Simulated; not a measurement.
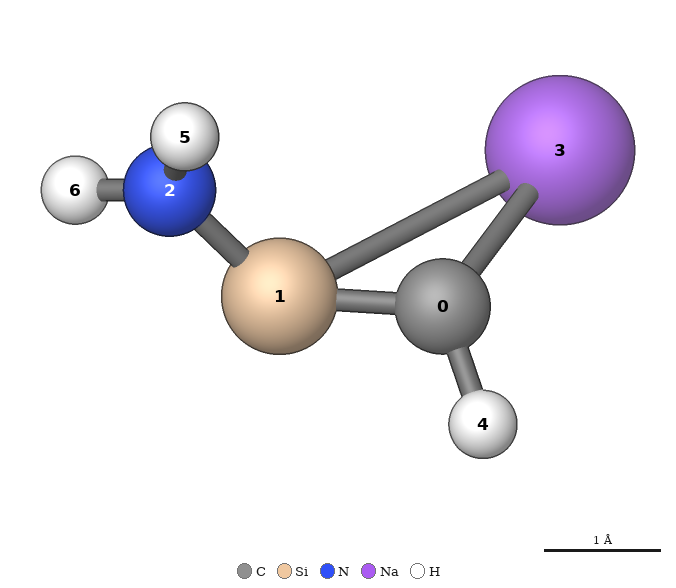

The structure as it stands in the input. Atoms are numbered from 0, in the order of the input.

The calculation was set up as follows.

```yaml
crystal:
  periodic: [false, false, false]
  atoms:
    - {symbol: C, position_ang: [-1.217213, 0.258001, -0.079205]}
    - {symbol: Si, position_ang: [0.164536, 0.411603, -0.343510]}
    - {symbol: N, position_ang: [1.330656, 0.053380, 0.363158]}
    - {symbol: Na, position_ang: [-1.928751, -1.899897, -0.770558]}
    - {symbol: H, position_ang: [-1.800241, 1.129824, -0.365255]}
    - {symbol: H, position_ang: [1.351368, 0.086749, 1.418279]}
    - {symbol: H, position_ang: [2.099645, -0.039660, -0.222910]}
basis:
  gaussian: {orbitals: def2-SVP}
total_charge: 1
hamiltonian: {xc: pbe, dispersion: d4}
relax: {f_tol: 0.03, max_steps: 250}
```

Command:

```sh
dft run in.yaml --threads 2 --pin off --events-out ev --progress --plain --max-ram 4352MiB
```

Output (its end):

```
875 factors; their error is unknown
mean field -14845.54748321 eV, -545.5638073345 hartree, gradient 1.7e-5 eV, S^2 0.000000; 1 other end points of the search recorded, 0 dependent functions left out
the calculation of the forces begins
reference -14845.54754369 eV, -545.5638095572 hartree; 20, 20 occupied and 56, 56 virtual orbitals, 875 factors
Total energy: -14845.67299971 eV, -545.5684199808 hartree
Atom 0 at    -1.490897     0.175759    -0.191783 Å, force    -0.015222     0.003988    -0.009865 eV/Å
Atom 1 at     0.182510     0.410273    -0.290883 Å, force     0.020246    -0.002103     0.012554 eV/Å
Atom 2 at     1.656176     0.076641     0.462993 Å, force    -0.011611     0.004709    -0.013320 eV/Å
Atom 3 at    -2.512220    -1.866939    -0.912949 Å, force    -0.002360    -0.005124    -0.001308 eV/Å
Atom 4 at    -2.162280     1.008301    -0.494120 Å, force     0.003506    -0.001020     0.005391 eV/Å
Atom 5 at     1.784970     0.157054     1.478297 Å, force     0.003181     0.002823     0.008661 eV/Å
Atom 6 at     2.541740     0.038911    -0.051557 Å, force     0.002260    -0.003273    -0.002112 eV/Å
Dipole moment:    -0.453880    -0.895096    -0.276470 e Å
```

The run behind this (7 atoms in its input) took 23 s of wall time on 2 threads of Arm Neoverse V1. The host was shared with other jobs. The program was a development build.
